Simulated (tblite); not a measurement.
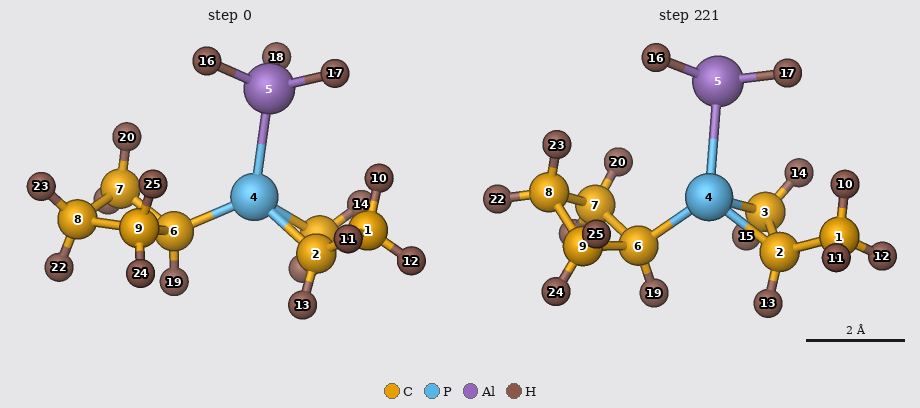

The structure of C₇H₁₆AlP before (left) and after (right) a relaxation, at one scale.

Style: ball-and-stick. Shown face on.

All numbers below come from GFN2-xTB geometry optimisation, gas phase in tblite 0.8.0. 

> What changed between the two?

An H atom moves most after the best rigid fit: 1.48 Å. By element the largest moves are H 1.48 Å, P 0.85 Å, C 0.66 Å, Al 0.33 Å. Some distances before and after: Al–P 2.278 → 2.488 Å, C–P 1.801 → 1.853 Å, Al–H 1.605 → 1.567 Å, C–H 1.122 → 1.088 Å. Among the angles between lasting bonds that change: C–P–Al 113.7° → 84.4°, C–P–C 121.2° → 100.1°, P–Al–H 112.2° → 93.5°. Among other motions, torsion angles change about C–C by about 50°, C–C by about 50°, C–C by about 45°. Over 221 geometry steps the energy falls by 103.9 kJ/mol.
